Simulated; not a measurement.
**ZrSi3O8: single-point calculation (part 1 of 2)**

- system: ZrSi3O8 (Pmm2, 12 atoms in the cell)
- method: DFT, PBE0, plane waves, PAW, no spin polarisation

The structure was built on a prototype by a generator; it need not be a known phase. The geometry comes from this level: r2SCAN. Figures and captions count atoms from 1; the log counts them from 0 in places.

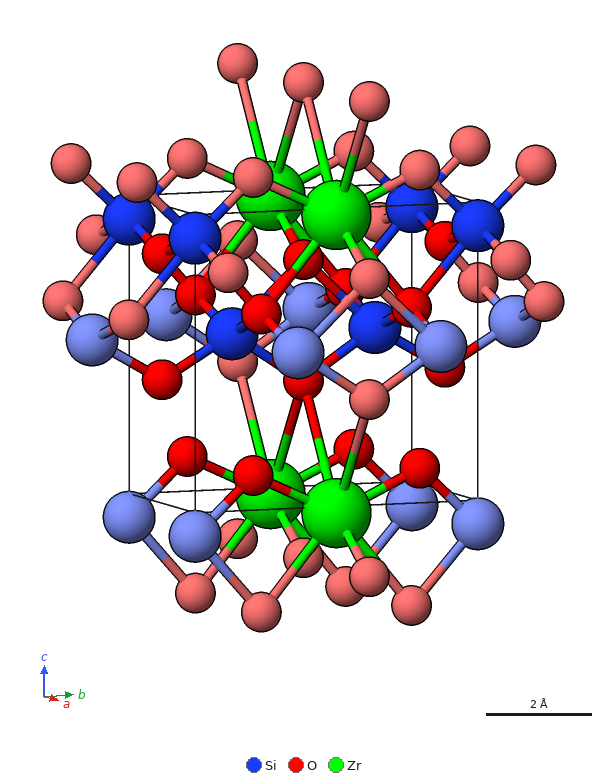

Figure 1. The input geometry (ball-and-stick view of the cell of the calculation, seen slightly off an axis; neighbours outside the cell are drawn fainter). An atom can appear more than once, as a periodic image.

**Input**
```yaml
crystal:
  lattice:
    - [3.4697106732, 0.0, 0.0]
    - [0.0, 5.8136657061, 0.0]
    - [0.0, 0.0, 5.7462823995]
  atoms:
    - { symbol: Si, position: [0.5, 0.24742727, 0.5581198225] }
    - { symbol: Si, position: [0.0, 0.0, -0.0788997301] }
    - { symbol: O, position: [0.5, 0.0, 0.4143605606] }
    - { symbol: O, position: [0.0, 0.2054097472, 0.1161758293] }
    - { symbol: O, position: [0.0, 0.234339224, 0.6569450752] }
    - { symbol: O, position: [0.5, 0.0, 0.8370225421] }
    - { symbol: Si, position: [0.5, 0.75257273, 0.5581198225] }
    - { symbol: Zr, position: [0.0, 0.5, -0.0219989017] }
    - { symbol: O, position: [0.5, 0.5, 0.3906452241] }
    - { symbol: O, position: [0.0, 0.7945902528, 0.1161758293] }
    - { symbol: O, position: [0.0, 0.765660776, 0.6569450752] }
    - { symbol: O, position: [0.5, 0.5, 0.796388851] }
kpoints:
  mp_grid: { grid: [4, 4, 4] }
  band_path:
    path:
      - [0.0, 0.0, 0.0]
      - [0.5, 0.0, 0.0]
      - [0.5, 0.5, 0.0]
      - [0.0, 0.5, 0.0]
      - [0.0, 0.0, 0.5]
      - [0.5, 0.0, 0.5]
      - [0.5, 0.5, 0.5]
      - [0.0, 0.5, 0.5]
    npoints: 1
hamiltonian:
  xc: pbe0
scf:
  occupations: { method: fixed }
  n_extra_bands: 7
output:
  forces: true
  stress: true
  eigenvalues: true
  write_density: true
  write_potential: true
  elf: true
  volumetric_format: npy
```

Machine: 1 × NVIDIA H100 80GB HBM3, 2 threads of AMD EPYC (Zen 3), 144 GiB of memory available, shared host.

**The program's output**
```
Warning: output.stress: scf.convergence.dr2_threshold = 1e-7 eV (the SCF's general default) is looser than the 1.2e-9 eV advised for a printed stress (1e-10 eV for each atom of the cell: 12). What an SCF threshold leaves in a stress goes as its square root, and in the free energy as the threshold itself, and one threshold admits the most on a small cell: of the crystals measured, under no hybrid functional and no lock of the moments, on runs that ended without the residual-converged pass, on stresses that held no estimate of that error, the worst erred by over 100 MPa in a component at 1e-7 eV an atom and by under 5 at 1e-10. Set scf.convergence.dr2_threshold to 1.2e-9 eV or tighter. The threshold is an SCF's pass mark: one that does not reach it within its budget of iterations ends unconverged, or closes short of it on a stop that the run arms, and scf.convergence.dr2_threshold's page says what that costs each kind of run
Warning: output.stress: scf.exx.energy_threshold = 1e-6 eV is looser than the 1.2e-7 eV advised for a stress under a hybrid functional (1e-8 eV for each atom of the cell: 12). Every SCF of the exchange loop can meet its threshold on dr2 while the loop round them stops early: no threshold on dr2 bounds what that leaves in the stress. Set scf.exx.energy_threshold to 1.2e-7 eV or tighter. The threshold is the loop's pass mark: a loop that does not reach it within its budget of cycles ends unconverged, and scf.exx.energy_threshold's page has the law
scf.n_extra_bands = 7 over 36 filled bands (N_el = 72.0): the run solves 43 bands
Engine: dft, x86_64-unknown-linux-gnu
Pseudopotentials: kind: paw
Pseudopotential: Si, paw, valence charge 4, recommended cutoff 420 eV (normal), Si.paw
Pseudopotential: O, paw, valence charge 6, recommended cutoff 420 eV (normal), O.paw
Pseudopotential: Zr, paw, valence charge 12, recommended cutoff 420 eV (normal), Zr.paw
Functional definition: PBE0
  parameter a = 0.25
  parameter kappa = 0.804
  parameter beta = 0.06672455060314922
  exchange = (1 - a)*pbe_x(kappa = kappa, mu = beta*pi^2/3) + a*exact_x
  correlation = pbe_c(beta = beta)
davidson cushion auto → on  (no smearing: the cushion is to keep the highest requested band from converging to the state above it; pin scf.eigensolver.cushion to override)
Crystal: 12 atoms, lattice volume = 115.913 Å³
Basis set: ecut = 420 eV, 2251 PW (Γ), exchange–correlation on 48×80×80 points (8 copies of the dense FFT grid, shifted against one another)
Bands: 43, of which v1, the nominal top of the filled ones, is band 36 counted from 1 (35 counted from 0)
Symmetry: 4 space group operations
Space group: Pmm2 (ITA 25), of the structure as read, at distance tolerance 4.9e-5 Å
k-points: 27 of 64 (time reversal used)
Non-local potential: Si, projectors of the file, l = 0: 2, l = 1: 2, l = 2: 2
Non-local potential: O, projectors of the file, l = 0: 2, l = 1: 2, l = 2: 1
Non-local potential: Zr, projectors of the file, l = 0: 3, l = 1: 2, l = 2: 2, l = 3: 2
PAW form: soft (Blöchl's): semilocal exchange-correlation on the pseudo side does not see the compensation charge
PAW frozen core: Si, regenerated for the run's functional, and the local potential with it (the file was generated under x = pbe(κ = 0.804, μ = 0.2195149727645171), c = pbe(β = 0.06672455060314922))
PAW frozen core: O, regenerated for the run's functional, and the local potential with it (the file was generated under x = pbe(κ = 0.804, μ = 0.2195149727645171), c = pbe(β = 0.06672455060314922))
PAW frozen core: Zr, regenerated for the run's functional, and the local potential with it (the file was generated under x = pbe(κ = 0.804, μ = 0.2195149727645171), c = pbe(β = 0.06672455060314922))
PAW one-centre angular grid: Si, 110 points (default); XC on 64 Gauss nodes
PAW one-centre angular grid: O, 110 points (default); XC on 64 Gauss nodes
PAW one-centre angular grid: Zr, 590 points (default); XC on 64 Gauss nodes
Initial density: superposition of atomic densities (neutral atoms: chi_scale 0, normalization atom), corrected by the library's trained network
Initial wavefunctions: pseudopotential atomic-orbital guess
Functional: x = pbe(κ = 0.804, μ = 0.2195149727645171), c = pbe(β = 0.06672455060314922), warm-up for x = 0.75 pbe(κ = 0.804, μ = 0.2195149727645171) + 0.25 exact, c = pbe(β = 0.06672455060314922)
SCF iter   1: F=—  HF=-10640.665530 eV  |F-HF|=—  |Δ(HF+E_count)|=         —  Δρ=5.67e-3  dr2=3.33e-2  ethr=1.77e-3  ⟨swp⟩=7.1  Hψ=5743  notcnv=0
preconditioner: auto → none  [insulator: Δε(μ)=3.778 eV  Ē_g=15.151 eV  n_scr=38 (ndim 8)  ℏωp=28.9 eV  f_vac=0.001]
SCF iter   2: F=—  HF=-10640.665557 eV  |F-HF|=—  |Δ(HF+E_count)|=   2.74e-5  Δρ=4.41e-3  dr2=1.51e-2  ethr=4.63e-5  ⟨swp⟩=4.5  Hψ=3770  notcnv=0  defer=1
SCF iter   3: F=—  HF=-10640.662988 eV  |F-HF|=—  |Δ(HF+E_count)|=   2.57e-3  Δρ=1.64e-3  dr2=1.52e-3  ethr=2.10e-5  ⟨swp⟩=3.1  Hψ=3013  notcnv=0
SCF iter   4: F=-10640.663307 eV  HF=-10640.663622 eV  |F-HF|=3.15e-4  |Δ(HF+E_count)|=   6.34e-4  Δρ=7.01e-4  dr2=5.46e-4  ethr=2.10e-6  ⟨swp⟩=3.6  Hψ=3194  notcnv=0
SCF 1 stopped early in 4 iterations: F = -10640.663307 eV  dr2 = 5.46e-4
  greatest PAW one-centre occupation: 0.995 electrons in one spin orbital (limit 2), on the Zr atom at site 7 (counted from 0), in its partial waves of l = 0
Initial density: handed on by an earlier stage of this run
Initial wavefunctions: those handed on with the density
Functional: x = 0.75 pbe(κ = 0.804, μ = 0.2195149727645171) + 0.25 exact, c = pbe(β = 0.06672455060314922)
Exchange kernel: α = 0.2500, full range, Wigner–Seitz truncation, v(0) = 12685.2583 eV·Å³, q-mesh 4×4×4, nearest image of the exchange supercell L = 13.88 Å, pair-density grid 18×30×30, without the augmentation charges, whose exchange is taken in its separable form by FFT convolution over the k-point mesh (sized by the pseudopotential files, 24×40×40 at the most), smooth part of the exact exchange by density-matrix convolution in up to 4.55 GiB of GPU memory as planned if the GPU has room (build and FFT work areas not counted)
Frozen-core exchange: fock
SCF iter   1: F=—  HF=-10644.480285 eV  |F-HF|=—  |Δ(HF+E_count)|=         —  Δρ=1.03e-2  dr2=1.73e-1  ethr=7.58e-6  ⟨swp⟩=7.1  Hψ=5867  notcnv=0
preconditioner: auto → none  [insulator: Δε(μ)=6.356 eV  Ē_g=18.558 eV  n_scr=38 (ndim 8)  ℏωp=28.9 eV  f_vac=0.002]
SCF iter   2: F=—  HF=-10644.431515 eV  |F-HF|=—  |Δ(HF+E_count)|=   4.88e-2  Δρ=6.97e-3  dr2=3.86e-2  ethr=7.58e-6  ⟨swp⟩=5.1  Hψ=4808  notcnv=0
SCF iter   3: F=—  HF=-10644.462516 eV  |F-HF|=—  |Δ(HF+E_count)|=   3.10e-2  Δρ=3.38e-3  dr2=9.45e-3  ethr=7.58e-6  ⟨swp⟩=4.0  Hψ=3723  notcnv=0
SCF iter   4: F=—  HF=-10644.459303 eV  |F-HF|=—  |Δ(HF+E_count)|=   3.21e-3  Δρ=1.32e-3  dr2=1.58e-3  ethr=7.58e-6  ⟨swp⟩=3.0  Hψ=2756  notcnv=0
SCF iter   5: F=—  HF=-10644.462233 eV  |F-HF|=—  |Δ(HF+E_count)|=   2.93e-3  Δρ=9.83e-4  dr2=1.44e-3  ethr=1.34e-6  ⟨swp⟩=3.4  Hψ=3385  notcnv=0
iter 6 solved again at ethr=8.58e-8 eV; its pass at ethr=1.34e-6 eV (dr2=6.18e-5 eV) is discarded
SCF iter   6: F=—  HF=-10644.461853 eV  |F-HF|=—  |Δ(HF+E_count)|=   3.81e-4  Δρ=2.47e-4  dr2=6.66e-5  ethr=8.58e-8  ⟨swp⟩=2.8  Hψ=5812  notcnv=0
SCF iter   7: F=-10644.461832 eV  HF=-10644.461835 eV  |F-HF|=2.91e-6  |Δ(HF+E_count)|=   1.75e-5  Δρ=7.97e-5  dr2=7.90e-6  ethr=8.58e-8  ⟨swp⟩=3.4  Hψ=3214  notcnv=0
SCF 2 stopped early in 7 iterations: F = -10644.461832 eV  dr2 = 7.90e-6
  Residual-converged pass: ⟨swp⟩=4.0  Hψ=4052  notcnv=0  max |occ|·‖R‖ = 6.1e-6 eV (tolerance 6.7e-6 eV)  dr2=7.98e-6  dr2_onsite=3.12e-7  max |Δocc| = 0.0e0
  greatest PAW one-centre occupation: 0.993 electrons in one spin orbital (limit 2), on the Zr atom at site 7 (counted from 0), in its partial waves of l = 0
hybrid outer 1: dexx = +4.735e-2 eV, tail = 6.89e-5 eV
Exchange kernel: α = 0.2500, full range, Wigner–Seitz truncation, v(0) = 12685.2583 eV·Å³, q-mesh 4×4×4, nearest image of the exchange supercell L = 13.88 Å, pair-density grid 18×30×30, without the augmentation charges, whose exchange is taken in its separable form by FFT convolution over the k-point mesh (sized by the pseudopotential files, 24×40×40 at the most), smooth part of the exact exchange by density-matrix convolution in up to 4.55 GiB of GPU memory as planned if the GPU has room (build and FFT work areas not counted)
Frozen-core exchange: fock
SCF iter   1: F=—  HF=-10644.461813 eV  |F-HF|=—  |Δ(HF+E_count)|=         —  Δρ=7.49e-5  dr2=5.69e-6  ethr=4.78e-7  ⟨swp⟩=3.7  Hψ=2708  notcnv=0
preconditioner: auto → none  [insulator: Δε(μ)=6.241 eV  Ē_g=18.416 eV  n_scr=38 (ndim 8)  ℏωp=28.9 eV  f_vac=0.005]
SCF iter   2: F=—  HF=-10644.461812 eV  |F-HF|=—  |Δ(HF+E_count)|=   5.62e-7  Δρ=2.86e-5  dr2=6.42e-7  ethr=7.14e-9  ⟨swp⟩=4.5  Hψ=3666  notcnv=0
SCF iter   3: F=—  HF=-10644.461814 eV  |F-HF|=—  |Δ(HF+E_count)|=   1.36e-6  Δρ=2.12e-5  dr2=3.38e-7  ethr=6.52e-10  ⟨swp⟩=5.4  Hψ=3639  notcnv=0  defer=27
SCF iter   4: F=—  HF=-10644.461814 eV  |F-HF|=—  |Δ(HF+E_count)|=   9.45e-8  Δρ=4.95e-6  dr2=1.17e-8  ethr=4.54e-10  ⟨swp⟩=3.1  Hψ=3084  notcnv=0
SCF iter   5: F=—  HF=-10644.461814 eV  |F-HF|=—  |Δ(HF+E_count)|=   4.05e-8  Δρ=3.69e-6  dr2=7.78e-9  ethr=1.21e-11  ⟨swp⟩=6.4  Hψ=4227  notcnv=0  defer=19
SCF iter   6: F=-10644.461814 eV  HF=-10644.461814 eV  |F-HF|=6.95e-10  |Δ(HF+E_count)|=   2.36e-9  Δρ=1.16e-6  dr2=9.49e-10  ethr=1.06e-11  ⟨swp⟩=3.6  Hψ=2985  notcnv=0
SCF 3 converged in 6 iterations: F = -10644.461814 eV  dr2 = 9.49e-10
  Residual-converged pass: ⟨swp⟩=3.0  Hψ=2767  notcnv=0  max |occ|·‖R‖ = 1.1e-6 eV (tolerance 1.1e-6 eV)  dr2=9.65e-10  dr2_onsite=9.24e-11  max |Δocc| = 0.0e0
hybrid outer 2: dexx = +1.833e-6 eV, tail = 1.83e-8 eV, Δε = 2.49e-3 eV (about 4.72e-5 eV left of the loop's levels), ΔF = 1.83e-2 eV/Å (tail 1.56e-3)
Exchange kernel: α = 0.2500, full range, Wigner–Seitz truncation, v(0) = 12685.2583 eV·Å³, q-mesh 4×4×4, nearest image of the exchange supercell L = 13.88 Å, pair-density grid 18×30×30, without the augmentation charges, whose exchange is taken in its separable form by FFT convolution over the k-point mesh (sized by the pseudopotential files, 24×40×40 at the most), smooth part of the exact exchange by density-matrix convolution in up to 4.55 GiB of GPU memory as planned if the GPU has room (build and FFT work areas not counted)
Frozen-core exchange: fock
SCF iter   1: F=—  HF=-10644.461814 eV  |F-HF|=—  |Δ(HF+E_count)|=         —  Δρ=3.36e-6  dr2=5.11e-9  ethr=1.27e-10  ⟨swp⟩=6.3  Hψ=3140  notcnv=0
preconditioner: auto → none  [insulator: Δε(μ)=6.240 eV  Ē_g=18.415 eV  n_scr=38 (ndim 8)  ℏωp=28.9 eV  f_vac=0.005]
SCF iter   2: F=-10644.461814 eV  HF=-10644.461814 eV  |F-HF|=2.82e-10  |Δ(HF+E_count)|=   1.45e-9  Δρ=9.54e-7  dr2=4.56e-10  ethr=6.97e-12  ⟨swp⟩=3.2  Hψ=3248  notcnv=0
SCF 4 converged in 2 iterations: F = -10644.461814 eV  dr2 = 4.56e-10
  Residual-converged pass: ⟨swp⟩=3.0  Hψ=2595  notcnv=0  max |occ|·‖R‖ = 7.1e-7 eV (tolerance 7.2e-7 eV)  dr2=4.54e-10  dr2_onsite=3.62e-11  max |Δocc| = 0.0e0
```

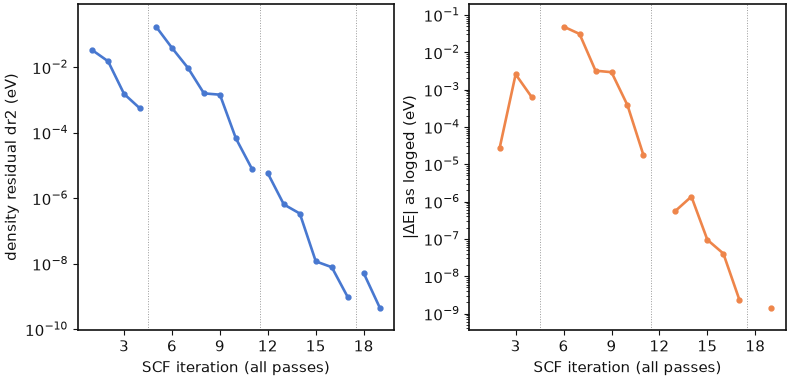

Figure 2. Convergence of the self-consistent field: density residual dr2 and size of the energy change against the SCF iteration. The run starts with a semilocal functional; after that each stretch between dotted lines is one SCF of the hybrid functional between two exact rebuilds of the exchange operator by the outer loop. Early passes are stopped at a loose threshold. The passes take 4, 7, 6 and 2 iterations.

```
hybrid outer 3: dexx = +7.844e-10 eV, tail = 9.94e-10 eV, Δε = 2.68e-5 eV (about 6.81e-6 eV left of the loop's levels), ΔF = 1.62e-4 eV/Å (tail 2.02e-4)
the search or the solves at the SCF's close seem to have found levels that the self-consistency loop had missed (the run counts 1). By its estimate they hold under 1e-12 electrons; where the run keeps them, the occupations were computed again with them
NSCF: frozen V_eff on 8 k-points
hybrid SCF converged: 3 outer / 15 inner (+4 warm-up), last move |dexx| = 7.84e-10 eV, tail = 9.94e-10 eV
Stability not checked: this state was not tested for a lower state beside it, because the functional holds exact exchange (a hybrid, or Hartree-Fock), whose exchange loop this test does not read (fock_operator; see scf.lower_state_search)
Free energy (F): -10644.461814 eV
Frozen-core exchange: fock
Harris-Foulkes:  -10644.461814 eV  (|F-HF|=2.82e-10)
Internal energy: -10644.461814 eV  (E = F + TS)
E sigma→0 (E₀):  -10644.461814 eV
Fermi energy:    7.000364 eV
--- Per-component energies (eV) ---
  E_band       = -249.720466
  E_kinetic    = 1908.378613
  E_local      = -3577.703635  (includes V_loc(G=0)·N_el)
  E_nonlocal   = 514.230879
  E_hartree    = 1274.027699
  E_xc         = -716.898044
  E_vxc        = -849.451711  (∫ρ·V_xc dr)
  E_exx        = -238.360615  (= α·E_x^exact, valence–valence)
  E_paw        = -5735.936082  (= ΣΔE_a)
  E_vpaw       = -316.529238  (= ΣTr[D̂ρ^β])
  E_aug_tail   = 0.019895  (compensation charges beyond the density's cutoff)
  E_ewald      = -4071.466213
  E_core_change = -0.754312  (= ΣΔE_core)
  E_smearing   = -0.000000  (= −TS)
  E_closure    = 0.000001  (closes the sum)
  Σ components = -10644.461814   (vs F -10644.461814, Δ=0.00e0)
--- Forces (eV/Å), atoms counted from 1 ---
  atom   1  Si     0.00000000    -0.03616441     0.05337545
  atom   2  Si     0.00000000     0.00000000     0.01759077
  atom   3  O      0.00000000     0.00000000     0.17563674
  atom   4  O      0.00000000     0.21367791    -0.24240040
  atom   5  O      0.00000000     0.00089422     0.07430223
  atom   6  O      0.00000000     0.00000000    -0.10694780
  atom   7  Si     0.00000000     0.03616441     0.05337545
  atom   8  Zr     0.00000000     0.00000000    -0.09962048
  atom   9  O      0.00000000     0.00000000     0.16529294
  atom  10  O      0.00000000    -0.21367791    -0.24240040
  atom  11  O      0.00000000    -0.00089422     0.07430223
  atom  12  O      0.00000000     0.00000000     0.07746661
  max |Σ_I F_I| component: 2.66e-5 eV/Å
--- Stress (GPa, compression-positive) ---
       -1.234600       0.000000       0.000000
        0.000000      -2.918368       0.000000
        0.000000       0.000000      -1.349277
  P = ⅓ Tr σ = -1.8341 GPa (-18.341 kbar)
--- Band table (eV; the first three rows and the last of 27) ---
  k-point 0: bands = ["-42.9273", "-20.4768", "-20.1027", "-19.7003", "-15.3931", "-13.3993", "-13.1486", "-12.4382", "-12.0600", "-11.7191", "-11.5049", "-10.1910", "-1.1214", "-0.9224", "-0.0919", "0.4904", "1.0030", "1.0900", "1.4192", "1.5193", "2.0378", "2.2142", "3.3310", "3.4317", "4.0180", "4.0385", "4.4566", "4.9643", "5.0039", "5.3459", "5.4707", "5.7425", "6.2717", "6.4812", "6.7250", "6.9040", "13.2409", "14.1909", "15.2438", "15.3888", "15.8202", "16.5828", "17.5254"]
```

Cost: the PBE0 single point behind this (12 atoms in its input) needed 48 s on one NVIDIA H100 GPU, with 2 threads of AMD EPYC 7R13 (Zen 3). The machine was shared, and the program was a development build.
